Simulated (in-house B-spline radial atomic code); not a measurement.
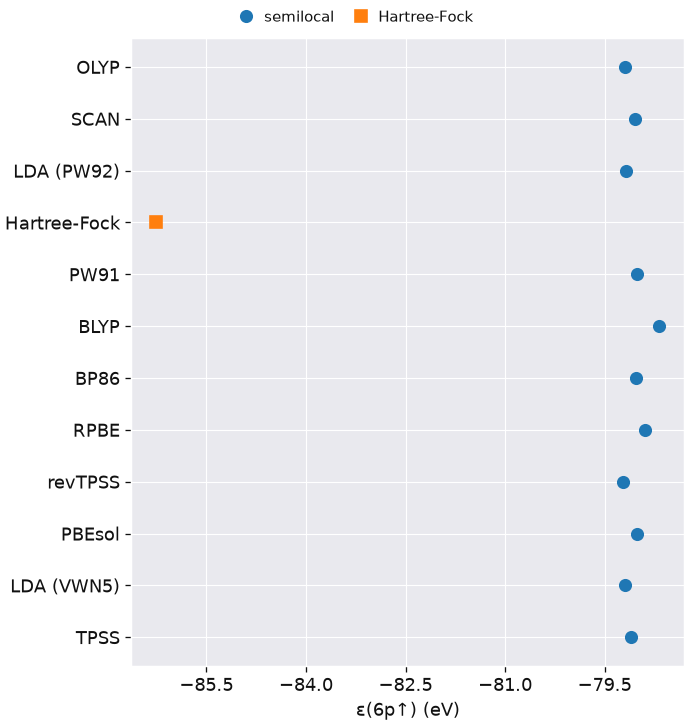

The curium ion Cm⁵⁺ in the configuration [Rn] 5f5 (high spin). All runs are scalar-relativistic, spin-polarised and spherical, computed with an in-house B-spline radial code (spin-free X2C). Hartree-Fock is the average over the configuration. The plot shows the eigenvalue (eV) of the 6p up orbital by 12 methods.

Question: How much do the methods differ, and in which order?

Answer: The deepest is Hartree-Fock (−86.25) and the shallowest BLYP (−78.68), a spread of 7.58 eV. In order (eV): Hartree-Fock (−86.25), revTPSS (−79.22), LDA (VWN5) (−79.20), OLYP (−79.19), LDA (PW92) (−79.19), TPSS (−79.11), SCAN (−79.04), BP86 (−79.03), PW91 (−79.02), PBEsol (−79.01), RPBE (−78.89), BLYP (−78.68). On the whole, exact exchange removes self-interaction and deepens occupied levels.

Run times: 12 timed runs behind this took 0.32 to 0.58 s of wall time each (median 0.36 s), on one thread (processor not recorded).
